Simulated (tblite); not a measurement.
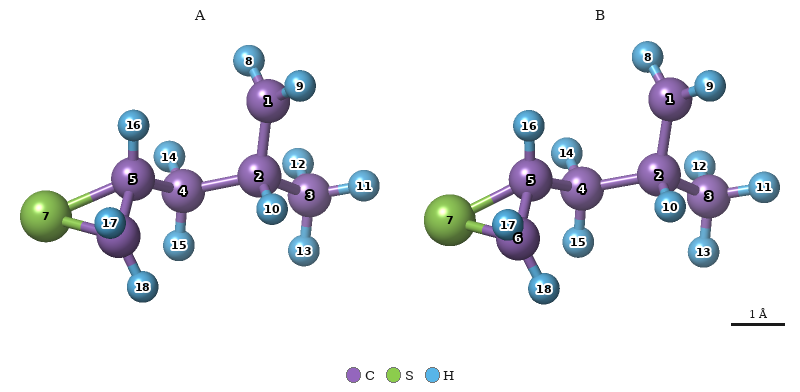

Two geometries of C6H11S (multiplicity 2), drawn at one scale. One is the start of a relaxation, the other its converged end. The picture is a ball-and-stick view, seen at a tilt.

Computed with GFN2-xTB geometry optimisation, gas phase in tblite 0.8.0. 

Which geometry has the lower energy?

Answer. Structure A is the relaxed one. Over 71 geometry steps the energy falls by 0.189 eV. The atom that moves furthest after the best rigid fit is H9 (0.22 Å). Largest moves by element: H 0.22 Å, S 0.11 Å, C 0.05 Å. Some distances before and after: C5–S7 1.724 → 1.807 Å, C6–S7 1.726 → 1.801 Å, C5–C6 1.505 → 1.482 Å, C2–C3 1.522 → 1.544 Å. Bond angles that change, for instance: C5–S7–C6 51.7° → 48.5°, H14–C4–H15 105.5° → 108.1°, C2–C4–C5 112.9° → 110.3°.

The GFN2-xTB geometry optimisation behind this (18 atoms in its input) took 0.46 s of wall time on one thread of Arm Neoverse V1, with a peak memory of 0.17 GiB. The host was shared with other jobs, which can slow a run.
